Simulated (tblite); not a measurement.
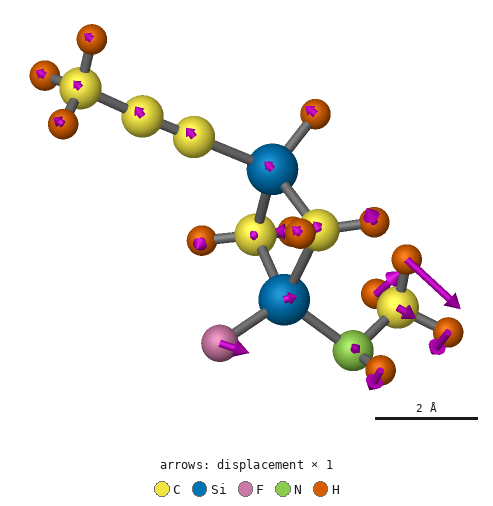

A relaxation of C6H12FNSi2. The starting structure is drawn; purple arrows show the displacements, at their true length. The two geometries are superimposed by the best rigid fit.

A ball-and-stick model, seen from a free direction.

Computed with GFN2-xTB geometry optimisation, gas phase in tblite. 

> What did the optimiser do to the structure, and how much energy did it gain?

An H atom moves most after the best rigid fit: 1.45 Å. By element the largest moves are H 1.45 Å, F 0.62 Å, C 0.44 Å, Si 0.27 Å, N 0.20 Å. Near-neighbour distances that change, for instance: C–Si 1.831 → 1.922 Å, N–Si 1.778 → 1.711 Å, F–Si 1.687 → 1.624 Å, H–N 1.053 → 1.008 Å. Bond angles that change, for instance: Si–N–C 107.4° → 124.5°, C–Si–N 108.5° → 124.1°, F–Si–N 114.6° → 101.8°. The energy falls by 24.2 kcal/mol in 123 geometry steps. Cost: 1.6 s on 1 thread of Arm Neoverse V1, with other jobs on the host.
